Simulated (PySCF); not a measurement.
## Electronic structure of CH$_{6}$ClFPSi$_{2}$ (doublet) in real space

The calculation's input:

```
{"job": {"kind": "epr", "basis": "pcH-1"}, "charge": 0, "multiplicity": 2}
F      0.561162     0.744199    -1.815048
C      1.429251     0.616160    -0.764710
Cl     1.158525     1.998431     0.331050
Si     1.094307    -1.035960     0.197996
Si    -0.979887    -0.623896     1.122806
P     -2.526598     0.271267    -0.234137
H      2.432852     0.735728    -1.178040
H      2.163567    -1.061725     1.202115
H      1.466188    -2.046536    -0.809457
H     -1.613219    -1.876590     1.599011
H     -3.312403     0.809353     0.775271
H     -1.872547     1.468883    -0.452884
```

Command:

```sh
OMP_NUM_THREADS=1 python probes_run.py task.json out
```

Geometry: GFN2-xTB.

Method: UKS B3LYP, pcH-1 on C Cl F H P Si, non-relativistic, mean-field spin-orbit, GIAO (PySCF).

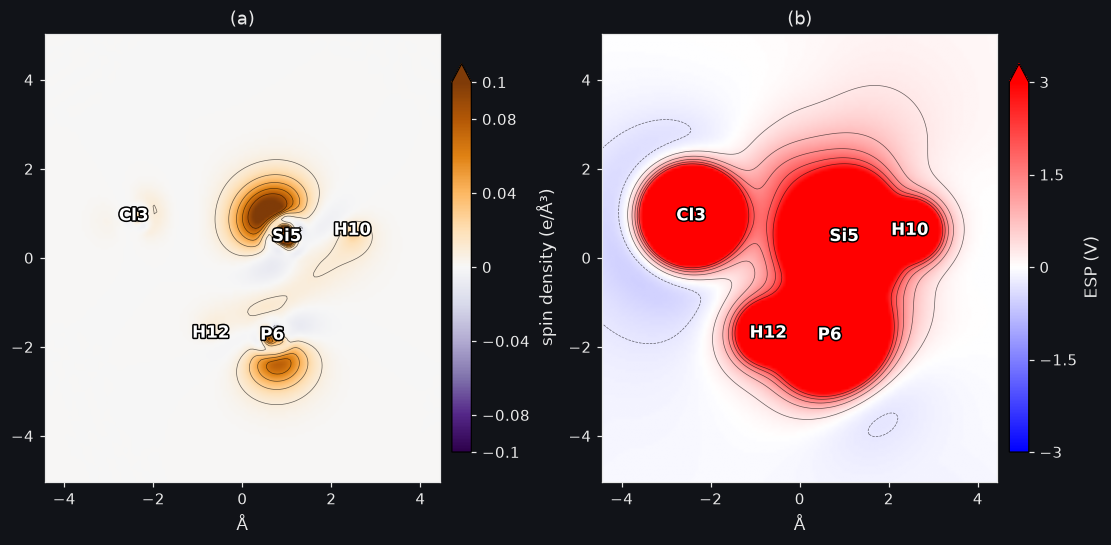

Figure 1. (a) spin density (α minus β); (b) electrostatic potential on the plane of atoms P6, Si5 and H10.

Question: Describe what can be read from this map.

Answer: The section cuts through Cl, Si, P and H sites. The unpaired spin (1 electron) lies mostly on Si5 (about 0.7), P6 (about 0.1) and Si4 (about 0.1), in electrons by Hirshfeld's partition. In this plane, outside the dense part of the molecule, the potential is most negative (−0.5 V) near Cl3.

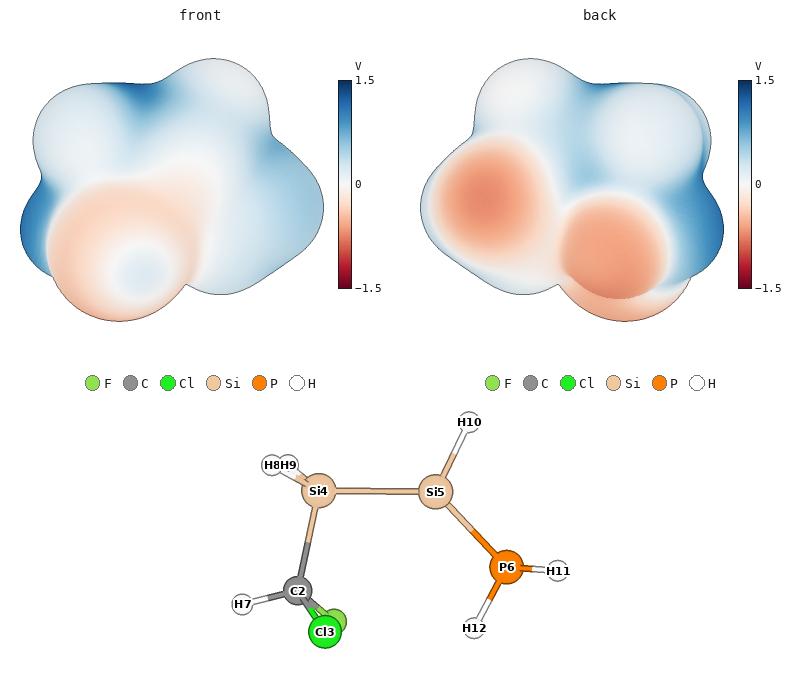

Figure 2. The molecular electrostatic potential painted on the density surface at 0.001 e/bohr³, seen from the front and from behind; red is negative and blue positive. The bare structure is drawn below in the same view.

Question: Which sites attract a positive test charge, and which a negative one?

Answer: A positive charge is drawn to the negative regions and a negative charge to the positive ones. The most negative region (about −0.7 V) lies over F1 and P6, the most positive (about +1.1 V) over Si4 and H7. Cl3 shows a σ-hole: about +0.2 V at the tip opposite its bond, against about −0.3 V on its flanks.

The PySCF run behind this (12 atoms in its input) took 2.5 min (wall time) on one thread of Intel Xeon at 2.5 GHz, with a peak memory of 0.85 GiB. The host was shared with other jobs, which can slow a run.
